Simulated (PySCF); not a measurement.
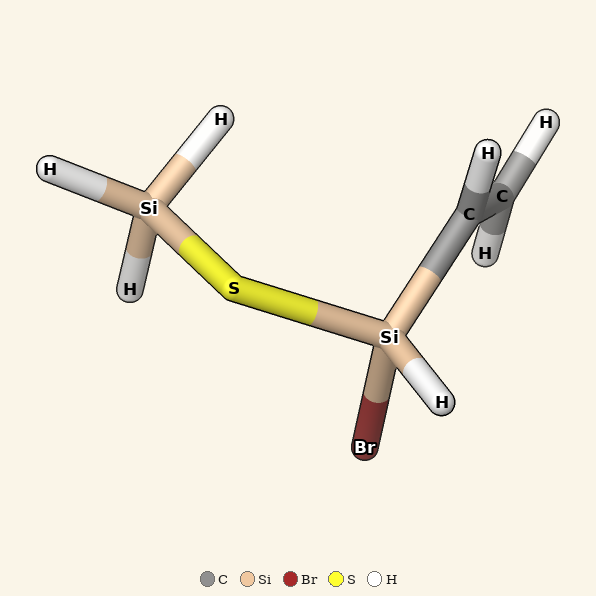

The geometry was computed by an optimisation with GFN2-xTB. No frequency run is at hand to confirm it as a minimum. Level of theory: ωB97X-D/def2-SVPD, gas phase (PySCF 2.14.0). Excitations: vertical, linear response.

What does the calculation give?

The species is C₂H₇BrSSi₂ (`C=C[Si@H](Br)S[SiH3]`).
- dipole moment: 2.13 D
- HOMO energy (Kohn–Sham orbital): −9.26 eV
- LUMO energy (Kohn–Sham orbital): 0.74 eV
- HOMO–LUMO gap: 10.00 eV
- mean static polarisability: 116.3 bohr³
- lowest vertical singlet excitation: 5.88 eV
- its oscillator strength: 0.025
- brightest of the 8 lowest singlets: 7.10 eV
- its oscillator strength: 0.33

The geometry is semi-empirical. Around Br, Si such bond lengths and angles can be off by a tenth of an ångström or more and by several degrees, and values that hang on the shape move with them.

The TDDFT wB97X-D/def2-SVPD run behind this (13 atoms in its input) needed 42 s of wall time on one thread of Intel Xeon 6975P-C, with a peak memory of 0.94 GiB. The host was shared with other jobs.
